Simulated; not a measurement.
# How cost and error scale: Σ13 (111) twist boundary in Li2S (234 atoms) repeated, part 2 of 2

Wanted: cost and convergence against size for Σ13 (111) twist boundary in Li2S (234 atoms).

Kohn-Sham DFT, PBE, PAW (set soft_2), plane waves.

The cell: 78 S and 156 Li. The host structure and its lattice constant were typed by rule, without a check against the phase diagram.

So far. Step 7 (Support functions, 4212 atoms): The energy lies 0.201 meV/atom below the dense-mesh reference.

### Step 9. The reference in detail

With the settings judged, the reference run is read for its physics.

Neighbours are counted within 2.73 Å (Li-S).

Length of the force by element and coordination:

| element | coordination | atoms | mean length of the force (eV/Å) | spread | least | most |
| --- | --- | --- | --- | --- | --- | --- |
| Li | all | 156 | 0.629 | 1.21 | 0.0454 | 7.01 |
| Li | 1 | 2 | 1.44 | 0.0627 | 1.38 | 1.50 |
| Li | 2 | 24 | 2.32 | 2.43 | 0.695 | 7.01 |
| Li | 3 | 26 | 0.186 | 0.0537 | 0.0454 | 0.279 |
| Li | 4 | 104 | 0.334 | 0.112 | 0.117 | 0.651 |
| S | all | 78 | 1.20 | 1.67 | 0.332 | 7.49 |
| S | 4 | 2 | 1.24 | 0.0552 | 1.19 | 1.30 |
| S | 5 | 24 | 2.46 | 2.59 | 0.692 | 7.49 |
| S | 8 | 52 | 0.616 | 0.118 | 0.332 | 0.853 |

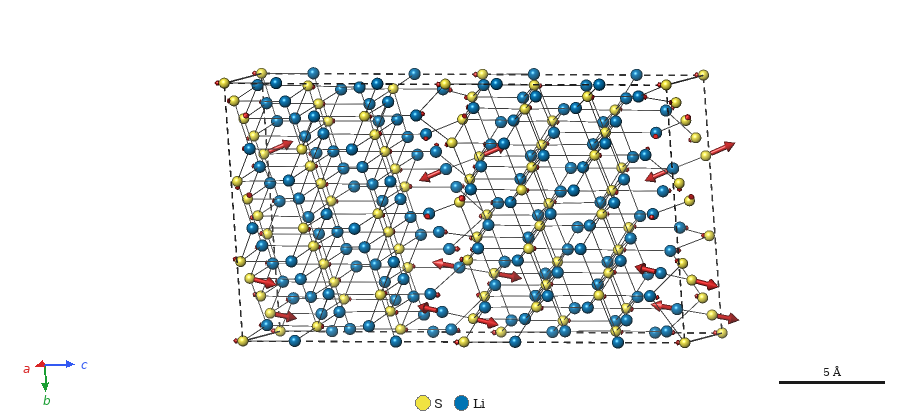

Forces as arrows; the longest in the cell is 7.49 eV/Å. Bonds to atoms that aren't drawn are left out. Some periodic images of atoms are drawn too.

Löwdin charges by element and coordination (they lack the spilled electrons, 0.050 e an atom on average):

| element | coordination | atoms | mean charge (e) | spread | least | most |
| --- | --- | --- | --- | --- | --- | --- |
| Li | all | 156 | 0.642 | 0.0104 | 0.624 | 0.679 |
| Li | 1 | 2 | 0.627 | 3.0e-4 | 0.626 | 0.627 |
| Li | 2 | 24 | 0.647 | 0.0174 | 0.631 | 0.679 |
| Li | 3 | 26 | 0.651 | 0.0058 | 0.638 | 0.659 |
| Li | 4 | 104 | 0.640 | 0.0069 | 0.624 | 0.648 |
| S | all | 78 | -1.14 | 0.0197 | -1.18 | -1.08 |
| S | 4 | 2 | -1.08 | 0.0011 | -1.08 | -1.08 |
| S | 5 | 24 | -1.13 | 0.0288 | -1.18 | -1.10 |
| S | 8 | 52 | -1.14 | 0.0044 | -1.15 | -1.13 |

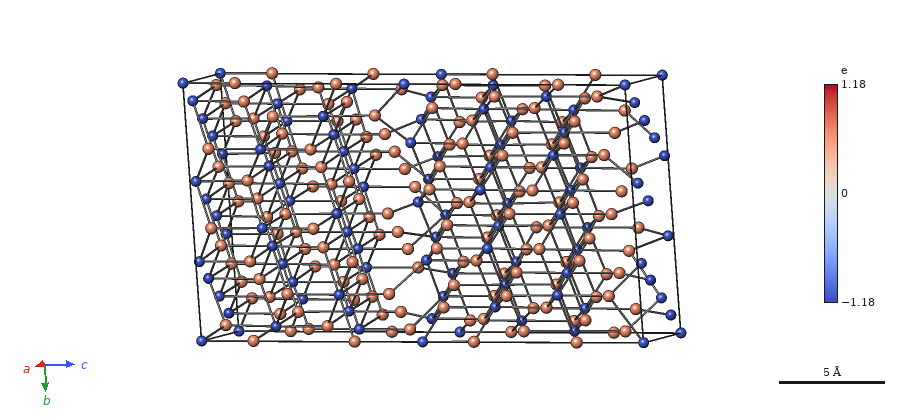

Atoms coloured by Löwdin charge. Bonds to atoms that aren't drawn are left out. Some periodic images of atoms are drawn too.

By region:

| region | atoms | mean length of the force (eV/Å) |
| --- | --- | --- |
| lower grain | 117 | 0.817 |
| upper grain | 117 | 0.82 |

Density of states as counts of states in windows of 1 eV (from the Fermi level), total and the larger projections:

| from (eV) | to (eV) | total | S p | Li s | S s |
| --- | --- | --- | --- | --- | --- |
| -18 | -15 | 0.0 | 0.0 | 0.0 | 0.0 |
| -15 | -14 | 0.2 | 0.0 | 0.1 | 0.2 |
| -14 | -13 | 52.2 | 0.0 | 7.9 | 44.1 |
| -13 | -12 | 51.5 | 0.0 | 7.5 | 43.9 |
| -12 | -11 | 52.0 | 0.0 | 6.6 | 45.2 |
| -11 | -6 | 0.0 | 0.0 | 0.0 | 0.0 |
| -6 | -5 | 36.7 | 29.1 | 6.8 | 0.3 |
| -5 | -4 | 119.5 | 102.8 | 13.3 | 1.0 |
| -4 | -3 | 131.6 | 119.0 | 8.4 | 1.0 |
| -3 | -2 | 122.8 | 111.4 | 7.1 | 0.8 |
| -2 | -1 | 55.6 | 52.6 | 1.2 | 0.2 |
| -1 | 0 | 1.8 | 1.8 | 0.0 | 0.0 |
| 0 | 1 | 0.9 | 0.1 | 0.2 | 0.0 |
| 1 | 2 | 50.8 | 6.2 | 18.4 | 3.2 |
| 2 | 3 | 57.1 | 4.1 | 21.5 | 3.8 |
| 3 | 4 | 84.9 | 3.6 | 23.5 | 3.4 |

The stored curve holds about 624 of the 936 electrons; the rest, give or take the few that broadening carries across the Fermi level, lie in deeper levels below its range.

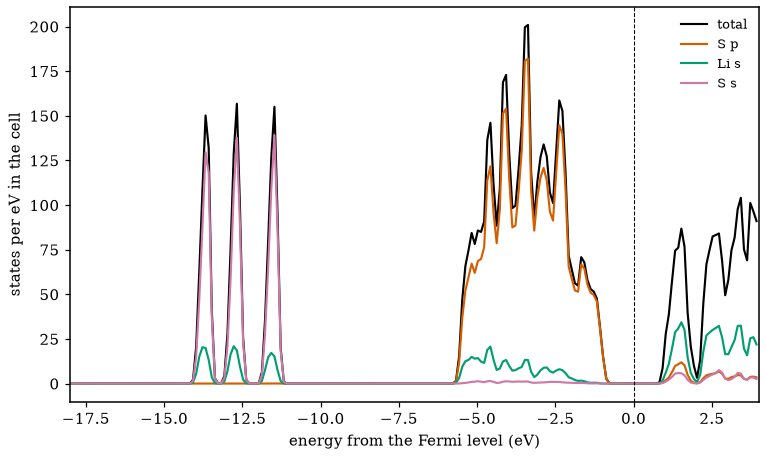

Total and projected density of states, with the broadening of the input.

The levels nearest the highest filled one (over half full), pooled over k-points and spins:

| level less the highest filled one (eV) | occupation |
| --- | --- |
| -0.0484 | 2 |
| -0.0484 | 2 |
| -0.0155 | 2 |
| -0.0155 | 2 |
| 0 | 2 |
| 0 | 2 |
| 1.91 | 0 |
| 1.96 | 0 |
| 1.97 | 0 |
| 1.97 | 0 |
| 1.98 | 0 |
| 1.99 | 0 |

Forces differ by site in this geometry: Li atoms with 2 neighbours bear 2.3 eV/Å on average, against 0.33 eV/Å for those with 4. Mean Löwdin charges: Li +0.64, S -1.14 e (they miss 1.3 % of the electrons, so they add up to more than the cell's charge). The largest share in the top eV of filled states is S p (98 % of the projected weight), and in the lowest eV of empty states Li s (66 % of the projected weight).

### Step 10. Summary of results

```
free energy per atom                             : -438.3314 eV/atom
density                                          : 1.518 g/cm³
pressure                                         : 0.2275 GPa
r.m.s. force component                           : 0.9387 eV/Å
gap (highest filled to lowest empty level) : 1.905 eV
wall time of the 6 DFT runs                      : 4.3 min
```

In words: Repeating the cell at Γ samples more k-points: in plane waves the energy difference from the dense mesh goes from 0.293 meV/atom at 234 atoms to 0.0216 at 936, and the force difference from 0.84 to 0.099 meV/Å. With plane waves, the time grows as the 1.5 power of the atom count between the two largest sizes, 234 and 936 atoms. The smaller run is short enough for fixed overheads to flatten this slope. With support functions, the time grows as the 1.4 power of the atom count between the two largest sizes, 936 and 4212 atoms. At equal size the support functions lie 0.20 meV/atom below plane waves, likely because their grid holds more waves than 420 eV; no run tests this. Support functions take 1.8 times the time of plane waves at 234 atoms and 0.74 times at 936, so the crossover lies within the series. Each time is a single run, so ratios and crossover are rough. The bases also began from different starting densities. At the largest size the support functions' forces differ from the reference by 0.059 % of the r.m.s. force, where they sample the same k-points.

The highest filled and lowest empty levels differ by 1.91 eV (on the run's k-points); a semilocal functional tends to put such gaps too low. Forces differ by site in this geometry: Li atoms with 2 neighbours bear 2.3 eV/Å on average, against 0.33 eV/Å for those with 4.

**Limits.** The geometry was built by rule, was displaced at random and isn't relaxed at this level: its force components are 0.94 eV/Å r.m.s.

Wall times in the study that this comes from, which may hold more runs than are used here (Li2S, cutoff 420 eV), all on 1 × NVIDIA H100 80GB HBM3 with 5 threads of AMD EPYC 7R13 (Zen 3), shared host:

| run | level | atoms | k-mesh | wall time |
| --- | --- | --- | --- | --- |
| SCF and DOS | PBE | 234 | 3×3×2 | 35 s |
| SCF | PBE | 234 | 1×1×1 | 3.2 s |
| SCF | PBE, medium-accuracy support functions | 234 | 1×1×1 | 5.8 s |
| SCF | PBE | 936 | 1×1×1 | 27 s |
| SCF | PBE, medium-accuracy support functions | 936 | 1×1×1 | 20 s |
| SCF | PBE, medium-accuracy support functions | 4212 | 1×1×1 | 2.8 min |

[Logs are printed without paths, hosts, clocks, repeated set-up lines and the standing remarks that a program may print on its own settings, such as how far it seeks lower states.]

[Hosts, paths, dates, database ids (printed as entryN), source tags and the programs' standing remarks are cut or masked in the printed files.]
